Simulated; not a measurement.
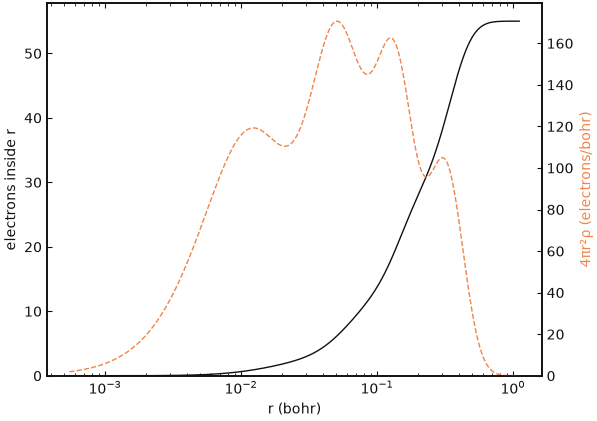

The U³⁷⁺ ion in the configuration [Kr] 4d10 4f9 (high spin). Theory: non-relativistic Kohn-Sham, LDA (Slater exchange, VWN5 correlation), spin-polarised, spherical densities, point nucleus (computed with the in-house radial solver).

```
Z 92
configuration [Kr] 4d10 4f9
relativity non-relativistic
functional lda,vwn5
spin polarised
nucleus point
```

The plot shows the number of electrons inside radius r (solid) and the radial density 4πr²ρ (dashed).

Question: What does the plot show?

Answer: The count levels off at 55 electrons. Half of them lie within 0.196 bohr, 90 % within 0.432 bohr and 99 % within 0.615 bohr. The radial density has minima at 0.0210, 0.0845 and 0.232 bohr, where the count stands at 1.9, 11.5 and 31.0; these part the shells that the density resolves.

Time and hardware: the run behind this took 0.17 s of wall time on one thread (processor not recorded).
